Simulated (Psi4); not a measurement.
## Excited-state calculation of Br₂

- system: Br₂
- method: TDHF/pcseg-2, RHF (Psi4 1.11)

The geometry comes from this level: GFN2-xTB.

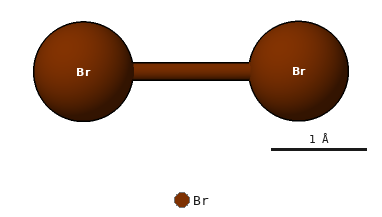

The input geometry (ball-and-stick view, seen on its broad side).

Input file (br2.in)
```python
memory 1.6 GB

molecule mol {
  0 1
  Br     0.973120    -0.325440     0.498590
  Br    -0.973120     0.325440    -0.498590
  symmetry c1
}

set basis pcseg-2
set reference rhf
set puream true
set scf_type pk
set save_jk true

from psi4.driver.procrouting.response.scf_response import tdscf_excitations
energy_value, wavefunction = energy('hf', return_wfn=True)
states = tdscf_excitations(wavefunction, states=4, tda=False)
```

Machine: 1 thread of Intel Xeon (Granite Rapids), 16 GiB of memory available, shared host.

Command:
```bash
psi4 br2.in br2.out -n 1
```

Log
```
Psi4 1.11 release

   => Loading Basis Set <=

    Name: PCSEG-2
    Role: ORBITAL
    Keyword: BASIS

         ---------------------------------------------------------
                                   SCF
                              RHF Reference
                        1 Threads,   1525 MiB Core
         ---------------------------------------------------------

  ==> Geometry <==

    Molecular point group: c1
    Full point group: D_inf_h

    Geometry (in Angstrom), charge = 0, multiplicity = 1:

       Center              X                  Y                   Z               Mass
    ------------   -----------------  -----------------  -----------------  -----------------
         BR           1.140818003057    -0.000000000000    -0.000000000000    78.918337600000
         BR          -1.140818003057     0.000000000000     0.000000000000    78.918337600000

  Running in c1 symmetry.

  Rotational constants: A = ************  B =      0.08206  C =      0.08206 [cm^-1]
  Rotational constants: A = ************  B =   2460.23472  C =   2460.23472 [MHz]
  Nuclear repulsion =  284.112838916209910

  Charge       = 0
  Multiplicity = 1
  Electrons    = 70
  Nalpha       = 35
  Nbeta        = 35

  ==> Algorithm <==

  SCF Algorithm Type is PK.
  DIIS enabled.
  MOM disabled.
  Fractional occupation disabled.
  Guess Type is SAD.
  Energy threshold   = 1.00e-06
  Density threshold  = 1.00e-06
  Integral threshold = 1.00e-12

  ==> Primary Basis <==

  Basis Set: PCSEG-2
    Blend: PCSEG-2
    Number of shells: 30
    Number of basis functions: 86
    Number of Cartesian functions: 98
    Spherical Harmonics?: true
    Max angular momentum: 3

  ==> Integral Setup <==

  Using in-core PK algorithm.
   Calculation information:
      Number of atoms:                   2
      Number of AO shells:              30
      Number of primitives:             88
      Number of atomic orbitals:        98
      Number of basis functions:        86

      Integral cutoff                 1.00e-12
      Number of threads:                 1

  Performing in-core PK
  Using 13998822 doubles for integral storage.
  We computed 93070 shell quartets total.
  Whereas there are 108345 unique shell quartets.

  ==> DiskJK: Disk-Based J/K Matrices <==

    J tasked:                  Yes
    K tasked:                  Yes
    wK tasked:                  No
    Memory [MiB]:             1144
    Schwarz Cutoff:          1E-12

  Minimum eigenvalue in the overlap matrix is 8.0744798591E-03.
  Reciprocal condition number of the overlap matrix is 2.2030307066E-03.
    Using symmetric orthogonalization.

  ==> Pre-Iterations <==

  SCF Guess: Superposition of Atomic Densities via on-the-fly atomic UHF (no occupation information).

   -------------------------
    Irrep   Nso     Nmo
   -------------------------
     A         86      86
   -------------------------
    Total      86      86
   -------------------------

  ==> Iterations <==

                        Total Energy        Delta E     RMS |[F,P]|

   @RHF iter SAD: -5141.28131792391832   -5.14128e+03   0.00000e+00
   @RHF iter   1: -5144.60944216617190   -3.32812e+00   1.45319e-02 ADIIS/DIIS
   @RHF iter   2: -5144.82244921155052   -2.13007e-01   5.97216e-03 ADIIS/DIIS
   @RHF iter   3: -5144.85921293215779   -3.67637e-02   2.27323e-04 ADIIS/DIIS
   @RHF iter   4: -5144.85939858863912   -1.85656e-04   6.56964e-05 DIIS
   @RHF iter   5: -5144.85942214024817   -2.35516e-05   1.62450e-05 DIIS
   @RHF iter   6: -5144.85942437982249   -2.23957e-06   2.03536e-06 DIIS
   @RHF iter   7: -5144.85942440638883   -2.65663e-08   1.38729e-07 DIIS
  Energy and wave function converged.

  ==> Post-Iterations <==

    Orbital Energies [Eh]
    ---------------------

    Doubly Occupied:

       1A   -489.953080     2A   -489.953080     3A    -65.127139
       4A    -65.127138     5A    -58.483756     6A    -58.483756
       7A    -58.481472     8A    -58.481472     9A    -58.481472
      10A    -58.481472    11A     -9.864242    12A     -9.864179
      13A     -7.479160    14A     -7.478995    15A     -7.468931
      16A     -7.468931    17A     -7.468914    18A     -7.468914
      19A     -3.226180    20A     -3.223727    21A     -3.220492
      22A     -3.220492    23A     -3.219691    24A     -3.219691
      25A     -3.206917    26A     -3.206917    27A     -3.206865
      28A     -3.206865    29A     -1.103439    30A     -0.947359
      31A     -0.534838    32A     -0.505776    33A     -0.505776
      34A     -0.404934    35A     -0.404934

    Virtual:

      36A      0.005970    37A      0.292972    38A      0.294307
      39A      0.330436    40A      0.330436    41A      0.372541
      42A      0.372541    43A      0.400986    44A      0.400986
      45A      0.451927    46A      0.451927    47A      0.555674
      48A      0.555674    49A      0.578795    50A      0.692046
      51A      0.742609    52A      0.742609    53A      0.775596
      54A      1.236663    55A      1.491285    56A      1.491285
      57A      1.508347    58A      1.565150    59A      1.565150
      60A      1.674563    61A      1.674563    62A      1.708162
      63A      1.708162    64A      1.775254    65A      1.775254
      66A      1.835388    67A      1.835388    68A      1.855652
      69A      1.889392    70A      1.889392    71A      1.891260
      72A      1.891260    73A      1.925866    74A      1.933794
      75A      1.959384    76A      1.959384    77A      1.978850
      78A      1.978850    79A      1.997341    80A      1.997341
      81A      2.295774    82A      2.295774    83A      2.323919
      84A      3.103139    85A      7.500889    86A      7.881035

    Final Occupation by Irrep:
              A
    DOCC [    35 ]
    NA   [    35 ]
    NB   [    35 ]

  @RHF Final Energy: -5144.85942440638883

   => Energetics <=

    Nuclear Repulsion Energy =            284.1128389162099097
    One-Electron Energy =               -7733.5826144469065184
    Two-Electron Energy =                2304.6103511243081812
    Total Energy =                      -5144.8594244063888254

Computation Completed

Properties will be evaluated at   0.000000,   0.000000,   0.000000 [a0]

Properties computed using the SCF density matrix

 Multipole Moments:

 ------------------------------------------------------------------------------------
     Multipole            Electronic (a.u.)      Nuclear  (a.u.)        Total (a.u.)
 ------------------------------------------------------------------------------------

 L = 1.  Multiply by 2.5417464519 to convert [e a0] to [Debye]
 Dipole X            :          0.0000000            0.0000000            0.0000000
 Dipole Y            :          0.0000000            0.0000000            0.0000000
 Dipole Z            :          0.0000000            0.0000000            0.0000000
 Magnitude           :                                                    0.0000000

 ------------------------------------------------------------------------------------

	total time  =          2 seconds =       0.03 minutes

******************************************************************************************
**********                               WARNING                                **********
**********       The names of excited state variables changed between 1.5       **********
**********     and 1.6. For a quick solution, remove the symmetry specifier     **********
**********   from the variable name. For full details, see 'Notes on Psivars'   **********
**********                        in the documentation.                         **********
******************************************************************************************

         ---------------------------------------------------------
                         TDSCF excitation energies
         ---------------------------------------------------------

  ==> Options <==

     Residual threshold  : 1.0000e-04
     Initial guess       : denominators
     Reference           : RHF
     Solver type         : RPA (Hamiltonian)

  ==> Requested Excitations <==

      4 singlet states with A symmetry

  ==> Seeking the lowest 4 singlet states with A symmetry

                        Generalized Hamiltonian Solver

  ==> Options <==

    Max number of iterations        = 60
    Eigenvector tolerance           = 1.0000e-04
    Max number of expansion vectors = 800

  => Iterations <=
                              Max[D[value]]     Max[|R|]   # vectors
  HamiltonianSolver iter   1:   2.38863e-01  2.44188e-01     16
  HamiltonianSolver iter   2:   1.47811e-02  4.91401e-02     24
  HamiltonianSolver iter   3:   6.29850e-04  9.10744e-03     32
  HamiltonianSolver iter   4:   1.41880e-05  1.13709e-03     40
  HamiltonianSolver iter   5:   1.97105e-07  1.44054e-04     48
  HamiltonianSolver iter   6:   1.50583e-09  1.98271e-05     56      Converged

******************************************************************************************
**********                               WARNING                                **********
**********  Length-gauge rotatory strengths are **NOT** gauge-origin invariant  **********
******************************************************************************************

                                    Excitation Energy         Total Energy        Oscillator Strength             Rotatory Strength
     #   Sym: GS->ES (Trans)        au              eV              au          au (length)    au (velocity)    au (length)    au (velocity)
    ---- -------------------- --------------- --------------- --------------- --------------- --------------- --------------- ---------------
     1        A->A (1 A)       0.12636         3.43847        -5144.73306      0.0011          0.0014          0.0000          0.0000
     2        A->A (1 A)       0.12636         3.43847        -5144.73306      0.0011          0.0014         -0.0000         -0.0000
     3        A->A (1 A)       0.22375         6.08856        -5144.63567      0.0000          0.0000          0.0000          0.0000
     4        A->A (1 A)       0.22375         6.08856        -5144.63567      0.0000          0.0000          0.0000          0.0000

Contributing excitations and de-excitations
Only contributions with abs(coeff) > 1.00e-01 will be printed:

Excited State    1 (1 A):   0.12636 au   360.58 nm f = 0.0011
  Sums of squares: Xssq =  1.006685e+00; Yssq =  6.684657e-03; Xssq - Yssq =  1.000000e+00
     35a  ->  36a    -0.988966 (97.805%)
     35a  ->  37a     0.138872 ( 1.929%)

Excited State    2 (1 A):   0.12636 au   360.58 nm f = 0.0011
  Sums of squares: Xssq =  1.006685e+00; Yssq =  6.684657e-03; Xssq - Yssq =  1.000000e+00
     34a  ->  36a    -0.988966 (97.805%)
     34a  ->  37a     0.138872 ( 1.929%)

Excited State    3 (1 A):   0.22375 au   203.63 nm f = 0.0000
  Sums of squares: Xssq =  1.002183e+00; Yssq =  2.183049e-03; Xssq - Yssq =  1.000000e+00
     33a  ->  36a     0.984362 (96.897%)
     33a  ->  37a    -0.140197 ( 1.966%)

Excited State    4 (1 A):   0.22375 au   203.63 nm f = 0.0000
  Sums of squares: Xssq =  1.002183e+00; Yssq =  2.183049e-03; Xssq - Yssq =  1.000000e+00
     32a  ->  36a    -0.984362 (96.897%)
     32a  ->  37a     0.140197 ( 1.966%)

******************************************************************************************
**********                               WARNING                                **********
**********       The names of excited state variables changed between 1.5       **********
**********     and 1.6. For a quick solution, remove the symmetry specifier     **********
**********   from the variable name. For full details, see 'Notes on Psivars'   **********
**********                        in the documentation.                         **********
******************************************************************************************

    Psi4 run time: 0:00:05.33
```

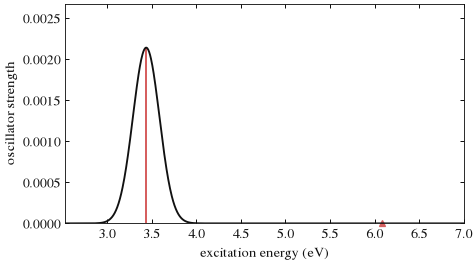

Computed excitations as sticks (degenerate states added up, dark ones marked on the axis), with a Gaussian envelope of 0.35 eV full width at half maximum, scaled to the tallest. Of the 4 states the lowest lies at 3.44 eV (f = 0.001); the strongest line is at 3.44 eV, or 361 nm (f = 0.002, summed over 2 states that lie within 0.004 eV).

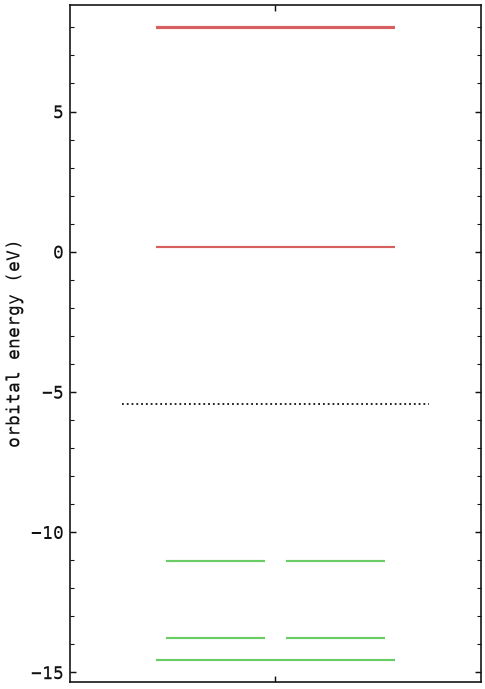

Orbital energies near the frontier; the dotted line parts filled from empty levels, and levels within 0.02 eV of each other stand side by side. Highest filled −11.02 eV, lowest empty 0.16 eV, 11.18 eV apart.

Summary

- outcome: converged
- total energy: −5144.859424 hartree
- basis functions: 86
- HOMO: −11.02 eV
- LUMO: 0.16 eV
- dipole moment: 0.00 D
- lowest excitation: 3.44 eV
- wall time: 6.3 s
- peak memory: 0.38 GiB
